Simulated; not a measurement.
# The stack of blue phosphorene under 1T-ZrO2, shifted by a third of the diagonal between two gates, part 4 of 4

Aim: screening and gap of the neutral stack of blue phosphorene under 1T-ZrO2, shifted by a third of the diagonal between oppositely charged gates.

Plane-wave DFT, LDA, built-in PAW (the session's first sound run).

So far, gap on the k-mesh (eV): step 3 (gated layer, displacement field 0, start network) 1.79; step 6 (gated layer, displacement field 3.62 V/nm) 1.79; step 7 (gated layer, displacement field -3.62 V/nm) 1.80; step 8 (gated layer, displacement field 5.43 V/nm) 1.78; step 10 (the same run with other settings) 1.79.

## (11) A changed input: hamiltonian.xc = "revpbe" and basis.xc_grid = 2

Level of this step: plane-wave DFT, LDA, built-in PAW, but for the change named below.

Another changed input: it repeats the earlier run at 1.81 V/nm with hamiltonian.xc from lda to revpbe and basis.xc_grid to 2.

Contents of input.yaml:

```yaml
crystal:
  lattice:
    - [3.2359223237, 0.0, 0.0]
    - [-1.6179611619, 2.802390937, 0.0]
    - [0.0, 0.0, 42.6664823135]
  atoms:
    - { symbol: P, position: [0.6666666667, 0.3333333333, 0.4312518633] }
    - { symbol: P, position: [0.3333333333, 0.6666666667, 0.4601533139] }
    - { symbol: O, position: [0.0, 0.0, 0.5246257728] }
    - { symbol: Zr, position: [0.3333333333, 0.6666666667, 0.5466055998] }
    - { symbol: O, position: [0.6666666667, 0.3333333333, 0.5687481367] }
  periodic: [true, true, false]
  symmetry: { detect: true }
kpoints:
  mp_grid: { grid: [54, 54, 1] }
  band_path:
    path: [[0, 0, 0], [0.5, 0, 0], [0.33333333, 0.33333333, 0], [0, 0, 0]]
    npoints: 16
hamiltonian:
  xc: revpbe
scf:
  occupations: { method: fermi_dirac, width: 0.02585 }
  convergence: { dr2_threshold: 1.0e-10 }
output:
  forces: true
  eigenvalues: true
  write_potential: true
  write_density: true
  volumetric_format: npy
external_charges:
  - { charge: 0, barrier: 10, axis: 3, height: 28.766, sigma: 0.25 }
  - { charge: -0.009068, axis: 3, height: 30.266, sigma: 0.5 }
  - { charge: 0, barrier: 10, axis: 3, height: 13.9, sigma: 0.25 }
  - { charge: 0.009068, axis: 3, height: 12.4, sigma: 0.5 }
basis:
  xc_grid: 2
```

Run with:

```sh
$ dft run input.yaml --threads 4 --pin off --max-ram 6144MiB --backend cpu --events-out ev --progress --plain --runs-dir out
```

Numbers of over 12 decimals in the logs are rounded to 6 here.

The program printed:

```text
[...]
Crystal: 5 atoms, lattice volume = 386.913 Å³
Basis set: ecut = 420 eV, 7703 PW (Γ), exchange–correlation on 48×48×576 points (8 copies of the dense FFT grid, shifted against one another)
Bands: 22, of which v1, the nominal top of the filled ones, is band 17 counted from 1 (16 counted from 0)
Symmetry: 6 space group operations
[...]
k-points: 271 of 2916 (time reversal used)
[...]
SCF iter   1: F=—  HF=-6851.031002 eV  |F-HF|=—  |Δ(HF+E_count)|=         —  Δρ=6.16e-2  dr2=1.60e1  ethr=3.10e-3  ⟨swp⟩=16.2  Hψ=61636  notcnv=0
[...]
SCF iter  16: F=-6846.622251 eV  HF=-6846.622251 eV  |F-HF|=1.02e-10  |Δ(HF+E_count)|=  1.82e-12  Δρ=3.23e-8  dr2=6.06e-12  ethr=1.00e-12  ⟨swp⟩=11.3  Hψ=43830  notcnv=0
SCF 1 converged in 16 iterations: F = -6846.622251 eV  dr2 = 6.06e-12
[...]
SCF converged after 16 iterations
Free energy (F): -6846.622251 eV
[...]
Internal energy: -6846.622251 eV  (E = F + TS)
E sigma→0 (E₀):  -6846.622251 eV
Fermi energy:    -5.152059 eV
[...]
--- Forces (eV/Å), atoms and charges each counted from 1 ---
  atom   1  P      0.00000000     0.00000000    -0.36396805
  atom   2  P      0.00000000    -0.00000000     0.06480576
  atom   3  O      0.00000000     0.00000000    -0.71671150
  atom   4  Zr    -0.00000000    -0.00000000     0.24795832
  atom   5  O      0.00000000    -0.00000000     0.76858564
  external charge   1     0.00000000     0.00000000     0.00003419
  external charge   2     0.00000000     0.00000000    -0.00082063
  external charge   3     0.00000000     0.00000000    -0.00070512
  external charge   4     0.00000000     0.00000000     0.00082019
  max |Σ_I F_I| component, the external charges' with the atoms': 1.21e-6 eV/Å
--- Band table (eV; the first three rows and the last of 271) ---
  k-point 0: bands = [... 13 lower, -7.8831, -6.3716, -6.3073, -6.3073, -2.9853, -2.9853, -2.2150, -2.2150, ... 1 higher]
  k-point 1: bands = [... 13 lower, -7.8882, -6.3770, -6.3533, -6.3216, -2.9826, -2.9769, -2.2251, -2.1965, ... 1 higher]
  k-point 2: bands = [... 13 lower, -7.9034, -6.5196, -6.3637, -6.3571, -2.9748, -2.9521, -2.2674, -2.1420, ... 1 higher]
  k-point 270: bands = [... 13 lower, -8.7406, -8.3853, -7.9933, -7.7868, -4.0075, -3.0651, -1.6438, -1.5882, ... 1 higher]
```

It took 2.2 min on 4 threads of Arm Neoverse V1, shared host; peak memory 2 GiB.

This step gave:

| Property | Result |
| --- | --- |
| gap on the k-mesh | 1.925 eV |
| gap along the path | 1.925 eV |
| smallest direct gap along the path | 2.199 eV |
| gap, the smaller of path and mesh | 1.925 eV |
| potential beyond the upper barrier and gate, less the barrier, from the Fermi level | 6.149 eV |

The electronic bands at the labelled points (eV, zero at the Fermi level of the run, which the smearing sets inside the gap):

```tsv
point	band 14	band 15	band 16	band 17	band 18	band 19	band 20	band 21
Γ	-2.73	-1.22	-1.16	-1.16	2.17	2.17	2.94	2.94
M	-3.43	-3.30	-2.94	-2.33	0.98	1.97	2.78	3.16
K	-3.59	-3.23	-2.84	-2.63	1.14	2.09	3.51	3.56
Γ	-2.73	-1.22	-1.16	-1.16	2.17	2.17	2.94	2.94
```

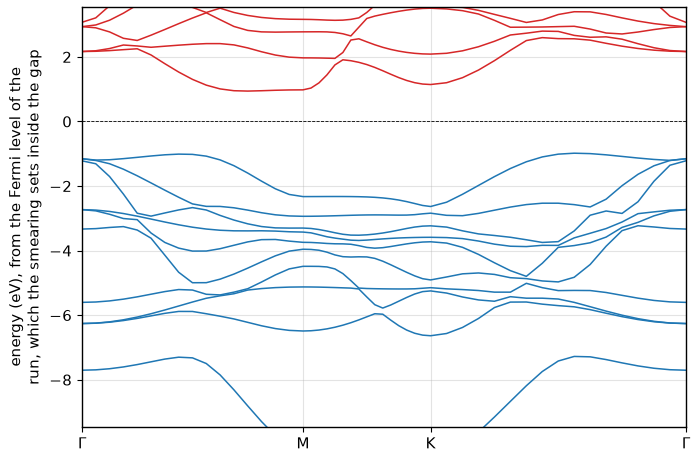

Electronic bands along the path; lines of filled and empty bands in two colours.

Force by atom:

```tsv
atom	x (eV/Å)	y (eV/Å)	z (eV/Å)	size
P1	0.000	0.000	-0.364	0.364
P2	0.000	0.000	0.065	0.065
O3	0.000	0.000	-0.717	0.717
Zr4	0.000	0.000	0.248	0.248
O5	0.000	0.000	0.769	0.769
```

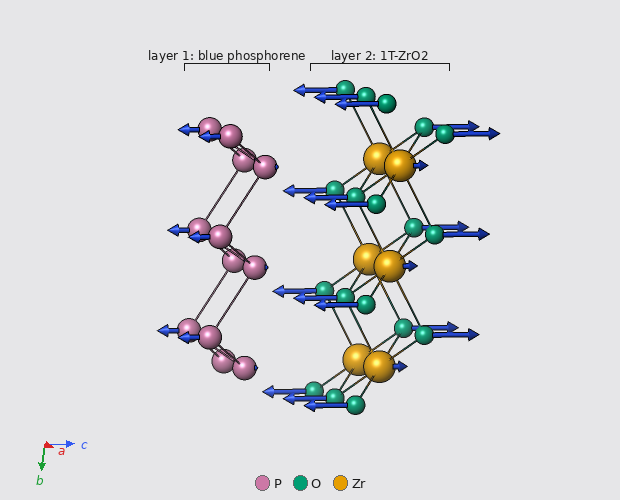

Force as arrows, the longest 0.769 eV/Å. Bonds to atoms that aren't drawn are left out. 2×3×1 cells are drawn. Some periodic images of atoms are drawn too.

```tsv
quantity	this run	earlier run	difference
gap along the path (eV)	1.925	1.792	0.13
smallest direct gap along the path (eV)	2.199	2.041	0.16
gap on the k-mesh (eV)	1.925	1.791	0.13
potential beyond the upper barrier and gate, less the barrier, from the Fermi level (eV)	6.149	6.565	-0.42
```

What moves beyond 0.01 in its unit (for the dipole 0.5 % and 5e-5 e·Å): potential beyond the upper barrier and gate, less the barrier, from the Fermi level (-0.416 eV), smallest direct gap along the path (+0.158 eV), gap on the k-mesh (+0.134 eV) and gap along the path (+0.132 eV).

## (12) Summary of results

```
gap with uncharged gates                 : 1.79 eV
electrostatic distance between the gates : 11.1 Å
geometric distance between the gates     : 17.9 Å
gap at 5.43 V/nm                         : 1.78 eV
```

In words: The gap goes from 1.79 to 1.78 eV at 5.4 V/nm. The layers screen the field: the voltage is that of a vacuum gap 6.7 Å narrower than the real distance. The gates are charged sheets behind model barriers, not atoms. Gaps are the smaller of those on the path and on the mesh; band edges between these points would make them smaller still. Spin-orbit coupling is left out.

[Logs are printed without paths, hosts, clocks, repeated set-up lines and the standing remarks that a program may print on its own settings, such as how far it seeks lower states.]

[Hosts, paths, dates, database ids (printed as entryN), source tags and the programs' standing remarks are cut or masked in the printed files.]

[Maps of the electrostatic potential energy from the program leave out the sawtooth potential of an applied field or a dipole correction, so their vacuum need not be flat; planar profiles and work functions include it.]
